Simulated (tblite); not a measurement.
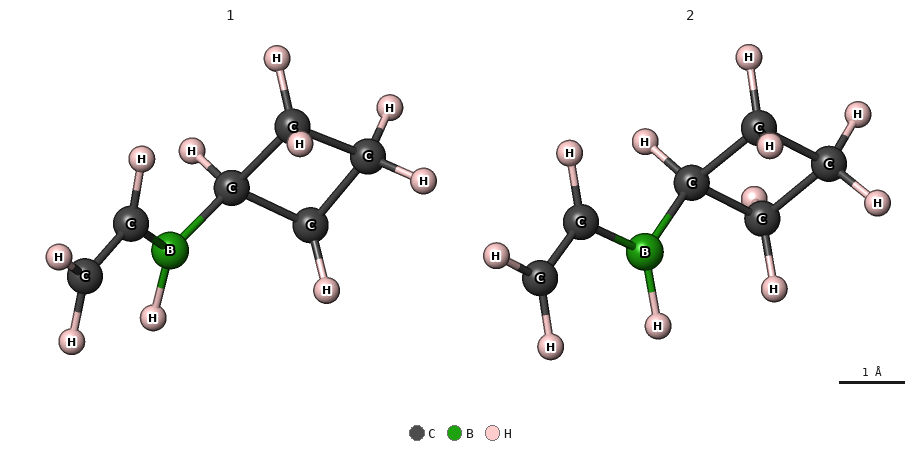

Two geometries of C6H11B, drawn at one scale. One is the start of a relaxation, the other its converged end. The picture is a ball-and-stick view, seen from a free direction.

Level of theory: GFN2-xTB geometry optimisation, gas phase in tblite. 

Q: Which of the two is the end point?

A: Structure 1 is the relaxed one. Over 95 geometry steps the energy falls by 0.243 eV. An H atom moves most after the best rigid fit: 0.87 Å. Largest moves by element: H 0.87 Å, B 0.32 Å, C 0.19 Å. Near-neighbour distances that change, for instance: B–C 1.609 → 1.572 Å, C–H 1.119 → 1.089 Å, C–C 1.520 → 1.549 Å, B–H 1.185 → 1.173 Å. Bond angles that change, for instance: B–C–C 113.5° → 120.4°, B–C–H 112.6° → 107.4°, H–C–H 113.7° → 108.6°. Groups turn about B–C by about 35°. Cost: 0.4 s on 1 thread of Arm Neoverse V2, with other jobs on the host.
